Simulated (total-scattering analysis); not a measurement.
# Partial pair functions of amorphous HfO₂

66 atoms of amorphous HfO₂ at 300 K were simulated by ab initio molecular dynamics, DFT, PBE, plane waves, PAW, Langevin thermostat, no spin, fixed volume, run in the unnamed code. The density is 8.60 g/cm³, the mean pressure −3.5 GPa. All curves are averages over 1.7 ps. Such a short run of a small cell gives bond lengths well, but not slow rearrangements or the number of rare bonds. How it was made: atoms packed at random with minimum distances, then run at 3200, 1980 and 1060 K in turn at this level with a cheaper basis. A quench of picoseconds leaves more of the melt's disorder than a real glass has.

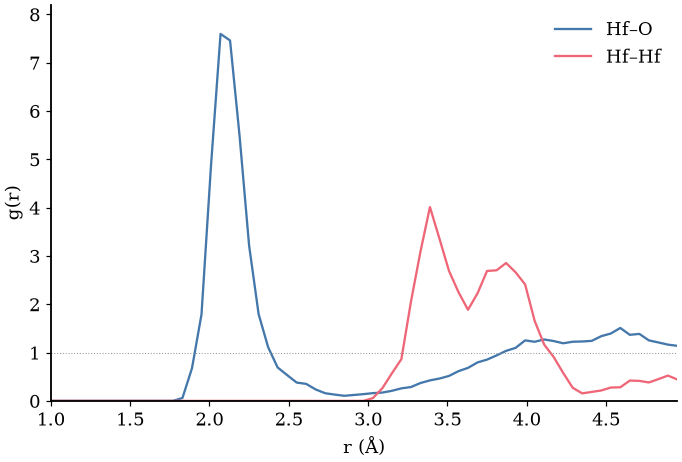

O–O is left out.

## Exercises

1. How far apart are the nearest Hf–O neighbours?
2. Up to what distance does the first shell of O around Hf reach?
3. Each Hf has 6.33 O neighbours in that shell. The sample holds 33.3 % Hf and 66.7 % O atoms. How many Hf surround each O?

## Answers

1. 2.10 Å, where the Hf–O curve has its first maximum.
2. To the first minimum, 2.88 Å.
3. 6.33 × 33.3/66.7 = 3.16, since both counts are of the same pairs.

The run (unnamed code, dynamics of 1500 steps, PBE, HfO2, 66 atoms, k-mesh 1×1×1, cutoff 420 eV) took 7.8 min on 1 × NVIDIA GB200 (shared by up to 3 runs) with 16 threads of Arm Neoverse V2, shared host.
